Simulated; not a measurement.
# How phonons limit the conductivity of MoW

MoW, cubic, space group Pm3̄m (No. 221), a = 3.172 Å. Computed with PBE: phonons by linear response on 3 × 3 × 3 wavevectors and couplings interpolated to a 12 × 12 × 12 mesh, at the computed lattice constants.

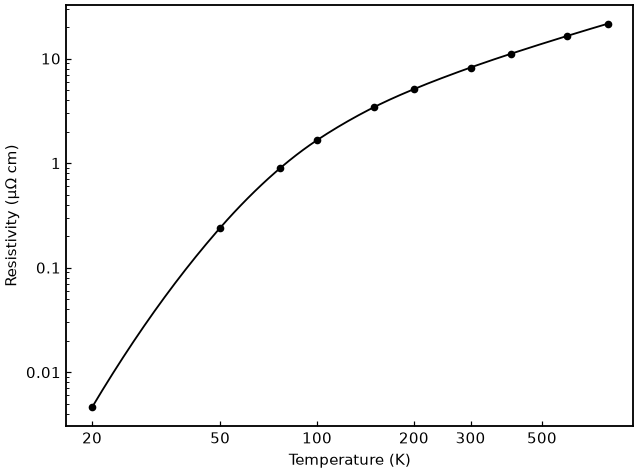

At 300 K scattering by phonons gives 8.21 μΩ cm. Above room temperature the resistivity rises as T to the power 0.98, in proportion to T, as the number of phonons does. Impurities, defects and surfaces, which add to the resistivity of a real sample, are left out.

Spin–orbit coupling is left out; with W in the crystal it can change these values noticeably.

The structure was drawn up for calculations; no measured crystal of this kind stands behind it.

Measured cost: 2.4 min on 4 threads of Intel Xeon Platinum 8375C at 2.90GHz (Ice Lake), shared host (DFPT phonons and electron-phonon coupling, PBE, MoW, 2 atoms, k-mesh 9×9×9, cutoff 420 eV, q-mesh 3×3×3, dense mesh 12×12×12).
